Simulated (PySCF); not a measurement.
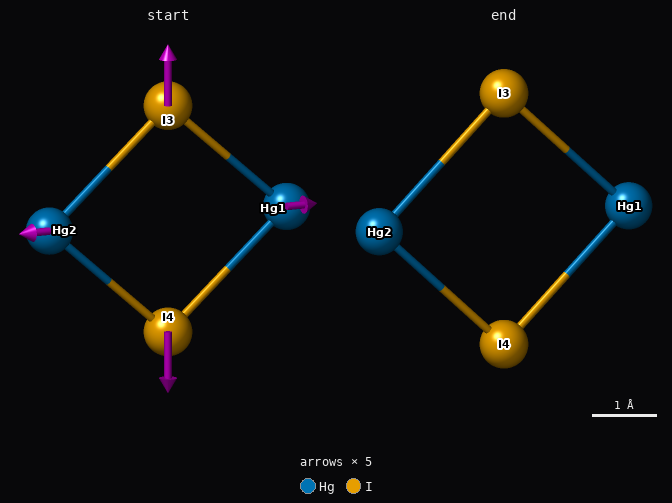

The structure of Hg₂I₂ before (left) and after (right) a relaxation, at one scale. The purple arrows give the displacements, magnified 5 times.

Style: ball-and-stick. Shown at a tilt.

These are results of RKS r2SCAN, Hg def2-SVP with ECP60, I def2-SVP with ECP28; non-relativistic Hamiltonian with scalar-relativistic core potentials; density fitting in PySCF 2.14.0, not measurements. Settings: symmetry kept (D2h).

Question: What changed between the two?

Answer: The energy falls by 9.68 kcal/mol in 5 geometry steps. Largest force component: 1.8 eV/Å at the start, 0.0012 eV/Å at the end. The largest moves after the best rigid fit, 0.20 Å, are those of I3 and I4. Largest moves by element: I 0.20 Å, Hg 0.11 Å. Among the contacts that change: Hg1–I3 2.780 → 2.992 Å. Among the angles between lasting bonds that change: I3–Hg1–I4 81.1° → 84.1°, Hg1–I3–Hg2 98.9° → 95.9°. The run took 51 s on 2 threads of Arm Neoverse V2, on a shared host, peak memory 0.55 GiB.
